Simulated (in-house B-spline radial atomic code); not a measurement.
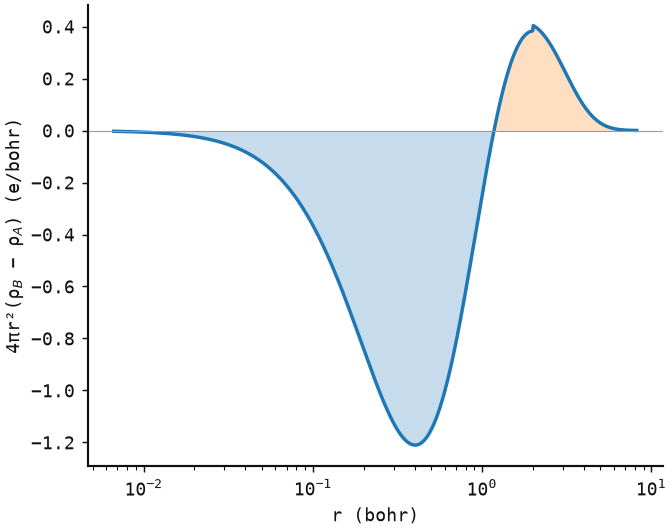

The lithium ion Li⁺ was computed in two configurations: 1s1 2p1 (high spin); 1s2. The calculation used an in-house B-spline radial code at this level: non-relativistic Hartree-Fock, spin-polarised, average of configuration, point nucleus, basis-set limit.

The plot shows the radial density of run B less that of run A; on the logarithmic r axis, areas aren't charges.

Which run is A and which is B? Where does the charge move?

Answer. A is 1s2; B is 1s1 2p1 (high spin). B holds 0.79 electrons more than A where the difference is positive (most at r = 2.0 bohr) and 0.79 electrons fewer where it is negative (most at r = 0.40 bohr), with no net change. The energy of B less that of A is 60.2 eV.

Of two timed runs behind this, the shorter needed 0.06 s of wall time and the longer 0.07 s, on one thread (processor not recorded).
